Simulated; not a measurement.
# B3LYP/6-31G(d) (spherical functions) run of C3H4F2 (SMILES C/C(F)=C/F)

What is the electronic atomisation energy of C3H4F2 at B3LYP/6-31G* (spherical functions)? 

The calculation is run with an electronic-structure code.

56 further runs of the same task are left out: 56 set aside as unsound or not needed.

**1. The system as given**

The species is C3H4F2 (9 atoms), meant as a singlet with charge 0. SMILES: `C/C(F)=C/F`. The coordinates come from a PBE0-D4/def2-TZVP relaxation.

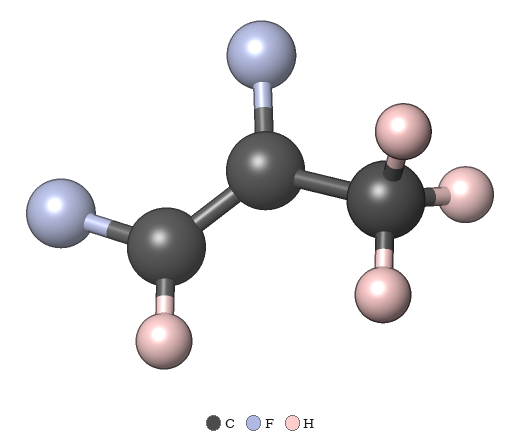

The structure, seen from a chosen angle (carbon dark grey, fluorine light blue, hydrogen pink).

**2. A single-point energy at B3LYP/6-31G(d) (spherical functions)**

Input file input.yaml:

```yaml
crystal:
  periodic: [false, false, false]
  atoms:
    - symbol: C
      position_ang: [0.766000, -0.538500, 0.678800]
    - symbol: C
      position_ang: [0.118800, 0.302000, -0.350000]
    - symbol: F
      position_ang: [0.973700, 0.962100, -1.142100]
    - symbol: C
      position_ang: [-1.184900, 0.440400, -0.533100]
    - symbol: F
      position_ang: [-1.690600, 1.221500, -1.488200]
    - symbol: H
      position_ang: [1.405700, -1.291600, 0.210700]
    - symbol: H
      position_ang: [1.392600, 0.072900, 1.333800]
    - symbol: H
      position_ang: [0.016700, -1.045800, 1.286400]
    - symbol: H
      position_ang: [-1.924000, -0.065400, 0.072700]
basis:
  gaussian: {orbitals: 6-31G_st_-spherical.json}
accuracy: high
output: {orbitals: {seedname: orbitals}}
hamiltonian: {xc: {name: B3LYP}}
```

The basis set 6-31G* is read from a file made from the Basis Set Exchange's data (not shown).

Launch:

```sh
dft run input.yaml --threads 1 --pin off --max-ram 3480MiB --events-out events.jsonl --progress --plain --runs-dir runs
```

The log of the run:

```text
Warning: RAYON_NUM_THREADS=1 ignored (pool sized by the plan → 1); use --threads N
Functional definition: B3LYP
  name "B3LYP"
  parameter a0 = 0.2
  parameter ax = 0.72
  parameter ac = 0.81
  exchange = (1 - a0 - ax)*slater_x + ax*b88_x + a0*exact_x
  correlation = (1 - ac)*vwn_rpa_c + ac*lyp_c
1849 factors; integrals over basis functions are off by at most 3.5e-9 eV
mean field evaluation 1: about -8604.9265 eV, gradient 4.0e1 eV
mean field evaluation 2: about -8605.2239 eV, gradient 3.8e1 eV
mean field evaluation 4: about -8608.4244 eV, gradient 1.8e0 eV
mean field evaluation 8: about -8608.6441 eV, gradient 3.0e-1 eV
mean field evaluation 16: about -8608.6443 eV, gradient 2.7e-5 eV
mean field -8608.64426500 eV, -316.3618415902 hartree, gradient 8.9e-8 eV, S^2 0.000000; 0 other end points of the search recorded, 0 dependent functions left out
reference -8608.64429390 eV, -316.3618426522 hartree; 20, 20 occupied and 58, 58 virtual orbitals, 1849 factors
Total energy: -8608.64429390 eV, -316.3618426522 hartree
```

It took 2.9 s on 1 thread of AMD EPYC 9R45 (Zen 5), shared host; peak memory 0.25 GiB.

**3. The C atom at the same level**

Input file in.yaml:

```yaml
crystal:
  periodic: [false, false, false]
  atoms:
    - {symbol: C, position_ang: [0.000000, 0.000000, 0.000000]}
basis:
  gaussian:
    orbitals: 6-31G_st_-spherical.json
magnetization:
  spin_polarized: true
  initial_magnetization: 2
hamiltonian:
  xc: {name: B3LYP}
accuracy: high
```

The basis set 6-31G* is read from a file made from the Basis Set Exchange's data (not shown).

Run the same way, it converges to -37.84469 Eh (log not shown).

**4. The F atom at the same level**

Input file input.yaml:

```yaml
basis:
  gaussian: {orbitals: 6-31G_st_-spherical.json}
crystal:
  periodic: [false, false, false]
  atoms:
    - {symbol: F, position_ang: [0.000000, 0.000000, 0.000000]}
magnetization: {spin_polarized: true, initial_magnetization: 1}
hamiltonian: {xc: {name: B3LYP}}
accuracy: high
```

The basis set 6-31G* is read from a file made from the Basis Set Exchange's data (not shown).

Launch:

```sh
dft run input.yaml --threads 1 --pin off --max-ram 3480MiB --events-out events.jsonl --progress --plain --runs-dir runs
```

The log of the run, cut to the lines that bear on the results:

```text
Warning: RAYON_NUM_THREADS=1 ignored (pool sized by the plan → 1); use --threads N
[... 7 set-up lines as earlier in the session ...]
93 factors; integrals over basis functions are off by at most 1.9e-9 eV
mean field evaluation 1: about -2713.3131 eV, gradient 4.3e0 eV
mean field evaluation 2: about -2713.3547 eV, gradient 2.5e0 eV
mean field evaluation 4: about -2713.3719 eV, gradient 1.3e-2 eV
mean field evaluation 8: about -2713.3719 eV, gradient 1.2e-4 eV
mean field -2713.37188650 eV, -99.7145776393 hartree, gradient 7.3e-9 eV, S^2 0.750949; 0 other end points of the search recorded, 0 dependent functions left out
reference -2713.37189463 eV, -99.7145779380 hartree; 5, 4 occupied and 9, 10 virtual orbitals, 93 factors
Total energy: -2713.37189463 eV, -99.7145779380 hartree
```

Run time: 0.18 s. Hardware: 1 thread of AMD EPYC 9R45 (Zen 5), shared host.

**5. The H atom at the same level**

Input file molecule.yaml:

```yaml
crystal:
  periodic: [false, false, false]
  atoms:
    - {symbol: H, position_ang: [0.000000, 0.000000, 0.000000]}
basis:
  gaussian:
    orbitals: "6-31G*"
magnetization:
  spin_polarized: true
  initial_magnetization: 1
accuracy: high
hamiltonian:
  xc: {name: B3LYP}
```

Launch:

```sh
dft run molecule.yaml --threads 1 --pin off --max-ram 3480MiB --events-out events.jsonl --progress --plain --runs-dir runs
```

The log of the run, cut to the lines that bear on the results:

```text
Warning: RAYON_NUM_THREADS=1 ignored (pool sized by the plan → 1); use --threads N
[... 7 set-up lines as earlier in the session ...]
3 factors; integrals over basis functions are off by at most 5.4e-10 eV
mean field evaluation 1: about -13.6135 eV, gradient 2.1e-1 eV
mean field evaluation 2: about -13.6127 eV, gradient 2.0e-1 eV
mean field evaluation 4: about -13.6131 eV, gradient 4.2e-7 eV
mean field evaluation 8: about -13.6131 eV, gradient 8.0e-10 eV
mean field -13.61309805 eV, -0.5002721262 hartree, gradient 8.6e-9 eV, S^2 0.750000; 0 other end points of the search recorded, 0 dependent functions left out
reference -13.61311596 eV, -0.5002727842 hartree; 1, 0 occupied and 1, 2 virtual orbitals, 3 factors
Total energy: -13.61311596 eV, -0.5002727842 hartree
```

It took 0.08 s on 1 thread of AMD EPYC 9R45 (Zen 5), shared host.

**6. What came out**

Level: B3LYP/6-31G* (spherical functions).

```
                     quantity          value
       molecule: total energy  -316.36184 Eh
        molecule: HOMO energy       -6.48 eV
        molecule: LUMO energy        0.95 eV
      molecule: HOMO–LUMO gap        7.43 eV
         C atom: total energy   -37.84469 Eh
                 C atom: ⟨S²⟩          2.002
         F atom: total energy   -99.71458 Eh
                 F atom: ⟨S²⟩          0.751
         H atom: total energy    -0.50027 Eh
                 H atom: ⟨S²⟩          0.750
electronic atomisation energy      38.028 eV
```

Taking the molecule apart into free atoms costs 38.03 eV (877 kcal/mol), before zero-point energy and without spin-orbit coupling.
